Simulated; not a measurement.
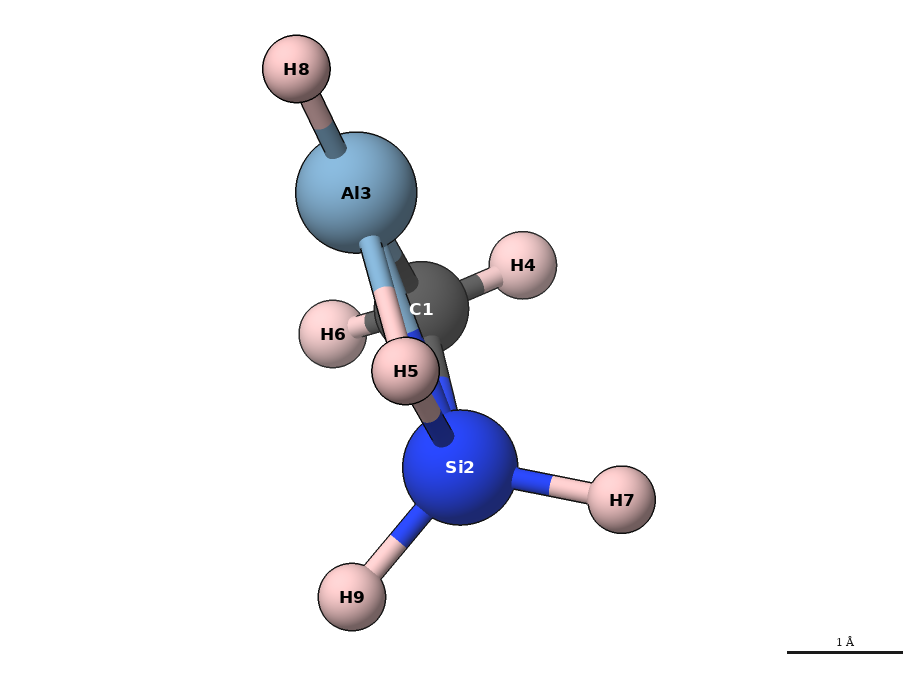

Orthographic view with a scale bar. State: charge +1, singlet. The geometry was computed by an optimisation with PBE0-D4/def2-TZVP. No frequency run is at hand to confirm it as a minimum.

Reconstruct the coordinates (Å) as seen: x to the right, y up, z towards the viewer, origin at the mean of the atomic positions.

```xyz
9
CH6AlSi
C    0.02   0.32  -1.03
Si   0.36  -1.07   0.18
Al  -0.55   1.33   0.49
H    0.91   0.70  -1.55
H   -0.12  -0.23   1.48
H   -0.75   0.10  -1.77
H    1.77  -1.35   0.52
H   -1.07   2.41   1.48
H   -0.58  -2.20   0.20
```

Timing: the PBE0-D4/def2-TZVP run behind this (9 atoms in its input) took 20 s of wall time on 2 threads of Arm Neoverse V1. The host was shared with other jobs. The program was a development build.
